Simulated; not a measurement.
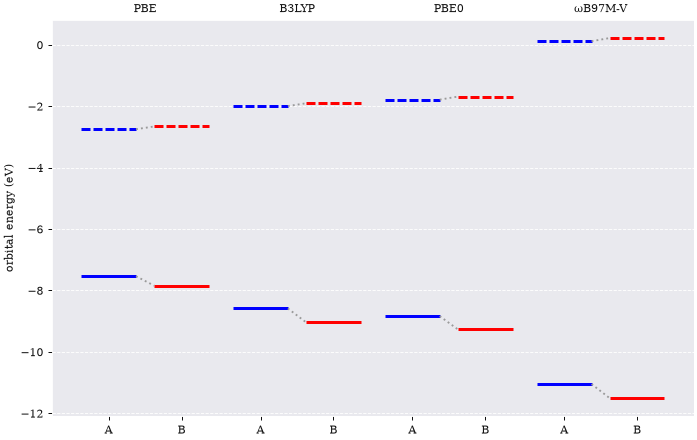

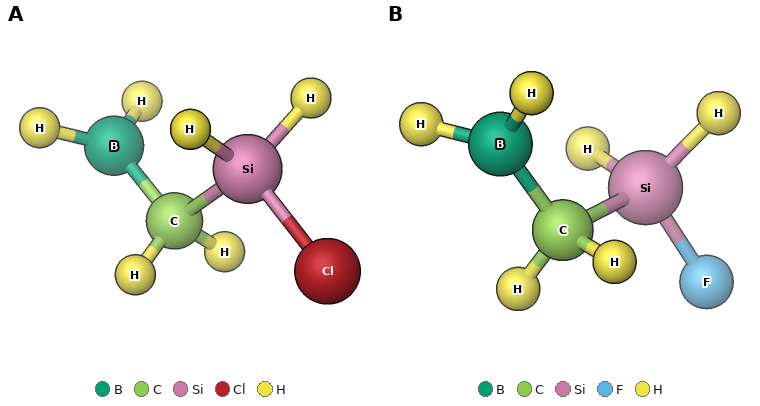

One change: A, CH₆BClSi (SMILES BC[SiH2]Cl), becomes B, CH₆BFSi (SMILES BC[SiH2]F). Cl on Si is replaced by F. HOMO (solid) and LUMO (dashed) computed in def2-TZVPP at PBE0-D4/def2-TZVP geometries, both minima by their frequencies, gas phase. Empty levels above zero depend strongly on the basis.

**What does the change do to HOMO and LUMO?**

PBE: the HOMO falls by 0.31 eV, the LUMO rises by 0.09 eV, and the separation goes from 4.79 to 5.19 eV. B3LYP: the HOMO falls by 0.45 eV, the LUMO rises by 0.09 eV, and the separation goes from 6.59 to 7.13 eV. PBE0: the HOMO falls by 0.43 eV, the LUMO rises by 0.10 eV, and the separation goes from 7.05 to 7.58 eV. ωB97M-V: the HOMO falls by 0.46 eV, the LUMO rises by 0.10 eV, and the separation goes from 11.17 to 11.73 eV.

**Do the functionals agree on the effect?**

They agree on the direction for both levels; the HOMO shift lies between −0.46 and −0.31 eV and the LUMO shift between 0.09 and 0.10 eV, while the separations themselves differ by up to 6.5 eV between functionals.

Caveats: one conformer of each flexible molecule.
